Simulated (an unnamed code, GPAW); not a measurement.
# Ballistic transport through C2 in line between two Ru chains, from relaxation to T(E), part 2 of 4

Wanted: T(E) of C2 in line between two Ru chains at a relaxed geometry in two programs, beside the unrelaxed structure.

GPAW 26.7.0 and the unnamed code; unnamed-code plane waves; relaxation of the junction with the lead ends held; PAW set soft_1 (the session's first sound run).

So far. Step 2 (Relaxing the atoms): The relaxation lowered the energy of the cell by 1.93 eV.

## Step 3: Plane waves, PBE

Plane waves give the reference curve, free of the bias of atom-centred orbitals.

This step: unnamed-code plane waves; Landauer transmission by layers, zero bias; PAW set soft_1 (unnamed code).

Input file input.yaml:

```yaml
crystal:
  lattice:
    - [9.0, 0.0, 0.0]
    - [0.0, 9.0, 0.0]
    - [0.0, 0.0, 38.457]
  atoms:
    - { symbol: Ru, position: [0.5, 0.5, 0.0292534519] }
    - { symbol: Ru, position: [0.5, 0.5, 0.0877603557] }
    - { symbol: Ru, position: [0.5, 0.5, 0.1462672595] }
    - { symbol: Ru, position: [0.5, 0.5, 0.2047741634] }
    - { symbol: Ru, position: [0.5, 0.5, 0.2632810672] }
    - { symbol: Ru, position: [0.5, 0.5, 0.321787971] }
    - { symbol: Ru, position: [0.5742487662, 0.473452138, 0.3793044403] }
    - { symbol: Ru, position: [0.4851067889, 0.505766025, 0.4313465385] }
    - { symbol: C, position: [0.5270793468, 0.4905265342, 0.4831057528] }
    - { symbol: C, position: [0.5271416507, 0.4909495741, 0.5168457914] }
    - { symbol: Ru, position: [0.4849847209, 0.506061655, 0.5686468727] }
    - { symbol: Ru, position: [0.5742987961, 0.4739501516, 0.6206479535] }
    - { symbol: Ru, position: [0.5, 0.5, 0.678212029] }
    - { symbol: Ru, position: [0.5, 0.5, 0.7367189328] }
    - { symbol: Ru, position: [0.5, 0.5, 0.7952258366] }
    - { symbol: Ru, position: [0.5, 0.5, 0.8537327405] }
    - { symbol: Ru, position: [0.5, 0.5, 0.9122396443] }
    - { symbol: Ru, position: [0.5, 0.5, 0.9707465481] }
kpoints:
  mp_grid: { grid: [1, 1, 2] }
hamiltonian:
  xc: pbe
  pseudopotentials: { kind: paw, paw: { folder: soft_1 } }
scf:
  occupations: { method: fermi_dirac, width: 0.1 }
output:
  transmission:
    leads: [[0, 1]]
    e_range: [-2, 2]
    de: 0.025
    kmesh: [1, 1]
    reduced_basis: true
  write_potential: true
  write_density: true
  volumetric_format: npy
```

Command:

```
$ dft run input.yaml --threads 4 --pin off --max-ram 8192MiB --backend cpu --events-out ev --progress --plain --runs-dir out
```

Numbers of over 12 decimals in the logs are rounded to 6 here.

Output:

```text
[...]
Crystal: 18 atoms, lattice volume = 3115.017 Å³
Basis set: ecut = 420 eV, 60781 PW (Γ)
Bands: 159, of which v1, the nominal top of the filled ones, is band 132 counted from 1 (131 counted from 0)
Symmetry: 1 space group operations
[...]
k-points: 2
[...]
SCF iter   1: F=—  HF=-94500.836955 eV  |F-HF|=—  |Δ(HF+E_count)|=         —  Δρ=2.55e-2  dr2=3.15e1  ethr=3.10e-3  ⟨swp⟩=6.0  Hψ=1141  notcnv=0
[...]
SCF iter  12: F=-94494.289279 eV  HF=-94494.289279 eV  |F-HF|=1.07e-8  |Δ(HF+E_count)|=   2.49e-9  Δρ=5.59e-7  dr2=1.68e-8  ethr=3.79e-11  ⟨swp⟩=3.5  Hψ=704  notcnv=0
SCF 1 converged in 12 iterations: F = -94494.289279 eV  dr2 = 1.68e-8
[...]
transmission: 48 of 288 steps passed
transmission: 96 of 288 steps passed
[...]
transmission: 288 of 288 steps passed
WARN: The output density's exchange-correlation potential varies sharply where the density is thin. Do not read a vacuum level from v_tot or v_xc, or from such a field of the output density. On a cell that repeats whose density bears no net charge and no dipole along the vacuum's axis use v_es (v_loc + v_h of the components); under efield.dipole_correction with no amplitude use v_es + v_field, which holds any externa [...]
SCF converged after 12 iterations
Free energy (F): -94494.289279 eV
[...]
Internal energy: -94492.569440 eV  (E = F + TS)
E sigma→0 (E₀):  -94493.429359 eV
Entropy (-TS):   -1.719838 eV (-95.547 meV/atom)
Fermi energy:    -3.017325 eV
[...]
--- Band table (eV) ---
  k-point 0: bands = [... 128 lower, -3.1373, -3.0782, -3.0389, -3.0346, -3.0187, -2.9377, -2.9341, -2.9033, ... 23 higher]
  k-point 1: bands = [... 128 lower, -3.1829, -3.0446, -3.0311, -3.0191, -2.9924, -2.9799, -2.9700, -2.8884, ... 23 higher]
--- Transmission ---
  basis      : 717 plane waves across, 48 finite elements along
  points     : 1, standing for a mesh of 1 x 1
  filling    : by the input's occupations and mesh, since the crystals that have channels conduct as metals do. If one of these is a semiconductor, that mesh has misplaced its level
  energies   : 161 from -2.000000 to 2.000000 eV about the Fermi level, 0.025000 eV apart; the leads are filled to 0.000000 eV, and channels, transmission and decay are at 0.000000 eV
  crystal 0  : Ru1, at the sites [0, 1], period 2.2500 Å, over 27.00 Å; its Hamiltonian steps by up to 2.5 meV
    offset         : up to 0.0000 Å between an atom of the period and one for which it stands
    filled         : 11.9 meV under the level at which it is neutral
    channels       : 6.000000e0 a spin
    conductance    : 5.7388e14 S/m² at 300 K; may be off by some 0.0 % by where its bands' edges are placed, 0.0 % from the distance to neutral
  junction   : crystal 0 to crystal 0, 0.70 to 36.90 Å
    transmission   : 1.773824e0 a spin
    error estimate : 5.680125e-4 a spin from the reduction of the transverse basis, at the most 2.239596e-3 at 0.125000 eV
    conductance    : 1.6804e14 S/m² at 300 K (1.6804e14 on every other energy)
    error estimate : 0.0 % from the energy spacing and 0.0 % from band edges of the leads and from resonances (wavevectors taken as independent; lower de), 0.1 % from the reduction of the transverse basis, 0.4 % from the steps of its leads' Hamiltonians or their offsets (lay more layers), 1.1 % from the distance to neutral
    resistance     : 4.2086e-3 Ω µm² beyond half of each lead's own
```

The job ended after 4.5 min (4 threads of Arm Neoverse N1, shared host; peak memory 4.6 GiB; 13 min of CPU time).

This step gave:

```yaml
free_energy: -94494.2893 eV
lead_level: 0 eV from the Fermi level
transmission_at_the_fermi_level_one_spin: 1.774
open_channels_of_the_lead_at_the_fermi_level_one_spin: 6
step_of_the_potential_along_the_lead: 2.5 meV
offset_of_the_lead: 0 Å
filling_of_the_lead_less_its_bulk_value_in_size: 11.9 meV
conductance: 1.757 G₀
```

One spin. The transmission, zone mean by energy, zero at the Fermi level:

```csv
energy (eV),"transmission, zone mean"
-2.000,2.26
-1.800,1.81
-1.600,1.31
-1.400,1.06
-1.200,1.01
-1.000,0.942
-0.800,0.889
-0.600,0.978
-0.400,1.54
-0.275,1.92
-0.200,1.90
0.000,1.77
0.200,1.13
0.400,1.57
0.600,1.86
0.800,1.55
1.000,0.931
1.200,0.556
1.400,0.366
1.600,0.262
1.800,0.212
2.000,0.168
```

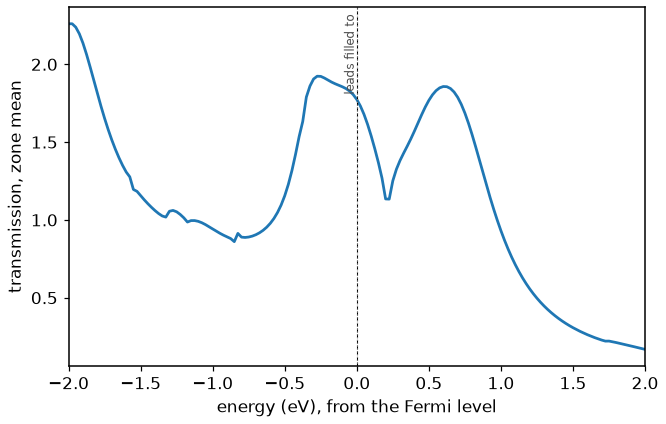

Transmission, zone mean, plotted against energy.

One spin. Open channels, zone mean against energy, zero at the Fermi level:

| energy (eV) | open channels, zone mean |
| --- | --- |
| -2.000 | 3 |
| -1.500 | 3 |
| -1.000 | 6 |
| -0.500 | 6 |
| 0.000 | 6 |
| 0.500 | 4 |
| 1.000 | 4 |
| 1.500 | 4 |
| 2.000 | 3 |

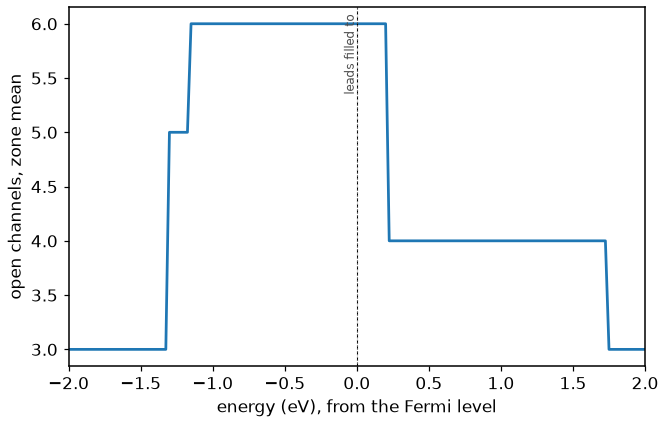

Open channels, zone mean, plotted against energy.

Crystal 0, spin -, k parallel (0, 0); distinct values, listed up to 1.5 1/Å. Im kz of the slowest decaying states against energy, zero at the Fermi level:

```csv
energy (eV),decay 1 (Å⁻¹),decay 2 (Å⁻¹),decay 3 (Å⁻¹),decay 4 (Å⁻¹)
-2.000,0.500,0.608,0.609,1.26
-1.500,0.314,0.326,0.327,1.21
-1.000,1.15,1.15,1.22,1.33
-0.500,1.09,1.09,1.17,1.28
0.000,1.03,1.03,1.11,1.23
0.500,0.344,0.344,0.969,0.970
1.000,0.535,0.536,0.902,0.902
1.500,0.649,0.830,0.830,0.912
2.000,0.187,0.729,0.729,0.755
```

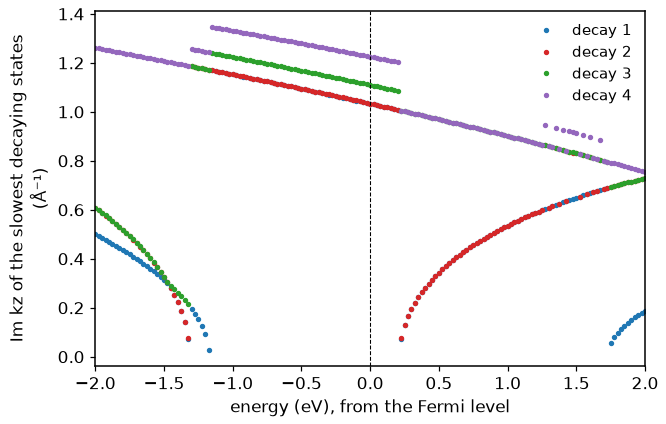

Im kz of the slowest decaying states, plotted against energy.

Crystal 0, spin -, k parallel (0, 0). Table of Re kz of states that move upwards by energy, zero at the Fermi level:

```
energy (eV)  channel 1 (Å⁻¹)  channel 2 (Å⁻¹)  channel 3 (Å⁻¹)  channel 4 (Å⁻¹)  channel 5 (Å⁻¹)  channel 6 (Å⁻¹)
    -2.0000           -0.757           -0.757            0.629                -                -                -
    -1.7500           -0.712           -0.711            0.657                -                -                -
    -1.5000           -0.669           -0.668            0.685                -                -                -
    -1.2500           -0.626           -0.626            0.198            0.200            0.713                -
    -1.0000           -0.585           -0.585            0.227            0.445            0.446            0.743
    -0.7500           -0.545           -0.545            0.354            0.612            0.613            0.773
    -0.5000           -0.506           -0.505            0.445            0.760            0.760            0.806
    -0.2500           -0.467           -0.466            0.518            0.840            0.908            0.908
     0.0000           -0.428           -0.427            0.580            0.878             1.08             1.08
     0.2500           -0.388           -0.388            0.633            0.919                -                -
     0.5000           -0.349           -0.349            0.679            0.965                -                -
     0.7500           -0.309           -0.309            0.720             1.01                -                -
     1.0000           -0.269           -0.268            0.756             1.07                -                -
     1.2500           -0.227           -0.226            0.789             1.14                -                -
     1.5000           -0.183           -0.183            0.819             1.22                -                -
     1.7500           -0.137           -0.137            0.848                -                -                -
     2.0000          -0.0870          -0.0861            0.875                -                -                -
```

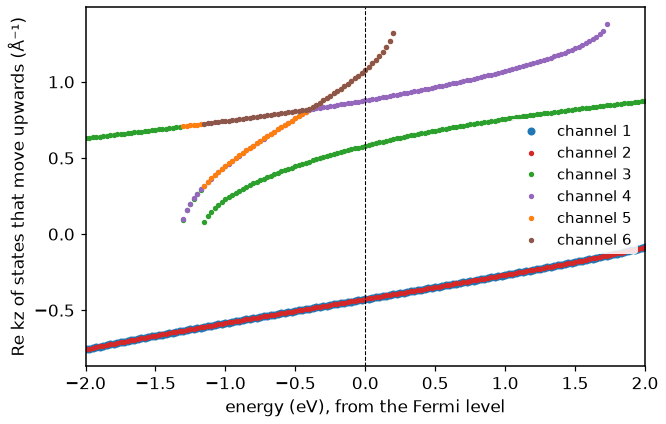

Re kz of states that move upwards against energy.

The electrostatic potential energy of an electron (with the applied field's), less the Fermi level, planar mean oscillates, so the rows of the table below give means over windows of 2.28 Å about each position, cut where the curve ends. Its first 14 maxima inside the range that stand out by 2 % of the span (Å: eV): 2.3: 4.62, 4.6: 4.60, 6.7: 4.60, 9.0: 4.62, 11.3: 4.56, 13.5: 4.47, 15.5: 4.22, 17.8: 4.91, 19.2: 4.98, 20.7: 4.91, 22.9: 4.22, 24.9: 4.47, 27.2: 4.56, 29.5: 4.62. Its first 14 minima: 1.1: 2.52, 3.4: 2.53, 5.6: 2.53, 7.8: 2.52, 10.1: 2.51, 12.4: 2.45, 14.5: 2.44, 16.5: 2.47, 18.5: 4.32, 19.9: 4.32, 21.9: 2.47, 23.9: 2.44, 26.1: 2.45, 28.3: 2.51.

The electrostatic potential energy of an electron (with the applied field's), less the Fermi level, planar mean by z; means over each step:

```csv
z (Å),"electrostatic potential energy of an electron (with the applied field's), less the Fermi level, planar mean (eV)"
1.14,3.62
3.42,3.62
5.70,3.61
7.98,3.61
10.26,3.59
12.54,3.53
14.82,3.41
17.10,3.71
19.38,4.58
21.66,3.60
23.94,3.47
26.22,3.54
28.50,3.60
30.78,3.61
33.06,3.61
35.34,3.62
37.62,3.39
```

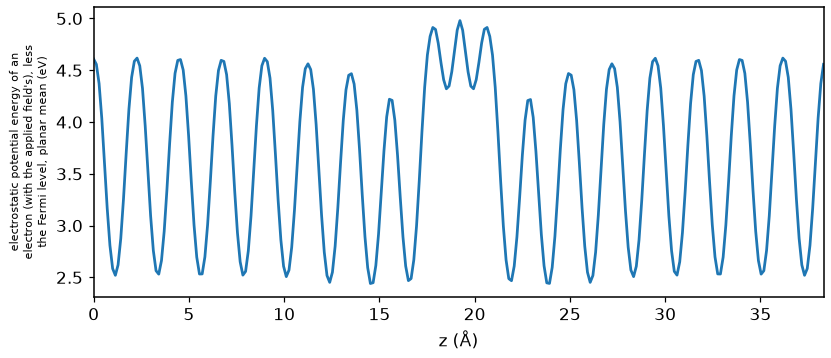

Electrostatic potential energy of an electron (with the applied field's), less the Fermi level, planar mean, plotted against z.

The valence density, planar mean oscillates, so the rows of the table below give means over windows of 2.28 Å about each position, cut where the curve ends. Its first 14 maxima inside the range that stand out by 2 % of the span (Å: e/Å³): 1.1: 0.178, 3.4: 0.178, 5.6: 0.176, 7.8: 0.178, 10.1: 0.179, 12.4: 0.179, 14.5: 0.178, 16.5: 0.177, 18.9: 0.0400, 21.9: 0.177, 23.9: 0.177, 26.1: 0.179, 28.3: 0.179, 30.6: 0.178. Its first 14 minima: 2.3: 0.0257, 4.6: 0.0259, 6.7: 0.0258, 9.0: 0.0259, 11.3: 0.0255, 13.5: 0.0264, 15.5: 0.0345, 17.7: 0.0224, 20.8: 0.0224, 22.9: 0.0346, 24.9: 0.0263, 27.2: 0.0255, 29.5: 0.0259, 31.8: 0.0258.

Table of valence density, planar mean by z; means over each step:

```
z (Å)  valence density, planar mean (e/Å³)
 1.14                               0.0870
 3.42                               0.0870
 5.70                               0.0870
 7.98                               0.0870
10.26                               0.0870
12.54                               0.0873
14.82                               0.0914
17.10                               0.0844
19.38                               0.0376
21.66                               0.0864
23.94                               0.0889
26.22                               0.0872
28.50                               0.0871
30.78                               0.0870
33.06                               0.0870
35.34                               0.0871
37.62                                0.101
```

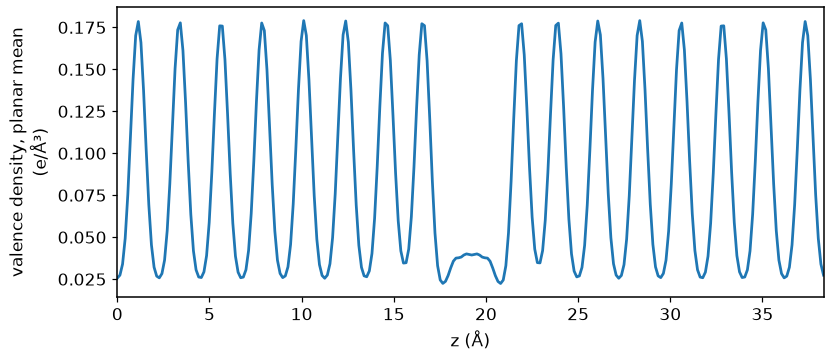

Valence density, planar mean, plotted against z.

T at the Fermi level is 1.77 of 6 open channels a spin.

[end of part 2 of 4]

[Logs are printed without paths, hosts, clocks, repeated set-up lines and the standing remarks that a program may print on its own settings, such as how far it seeks lower states.]

[Hosts, paths, dates, database ids (printed as entryN), source tags and the programs' standing remarks are cut or masked in the printed files.]
